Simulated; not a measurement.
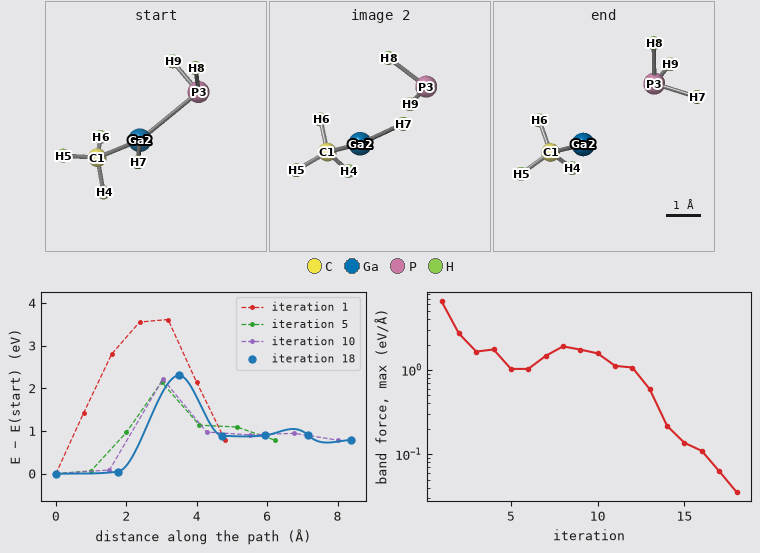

A search for the minimum-energy path of CH₆GaP by the nudged elastic band. Images are numbered from 0 (start) to 6 (end). The plot follows the band through its iterations. Style: ball-and-stick. Shown from a free direction.

Theory: RKS B3LYP-D4/def2-SVP. Run with 5 movable images; climbing image; force threshold 0.05 eV/Å; iteration limit 60; starting path through a guess of the saddle point.

Q: Did the band converge, and can the barrier be trusted?

A: The run is converged, with reservations. The band converged in 18 iterations. The largest component of the band force went from 6.5 to 0.036 eV/Å. The climbing image converged on the top of the path. Its vibrational analysis gives one imaginary mode (881i cm⁻¹), as a transition state must have. The first iteration put the highest image at 3.61 eV. The energy climbs by 2.30 eV to image 2 and then falls by 1.51 eV, so the end point sits at +0.79 eV.

The run took 2.4 min on 2 threads of Intel(R) Xeon(R) Platinum 8488C (Sapphire Rapids) (shared host), peak memory 0.22 GiB.
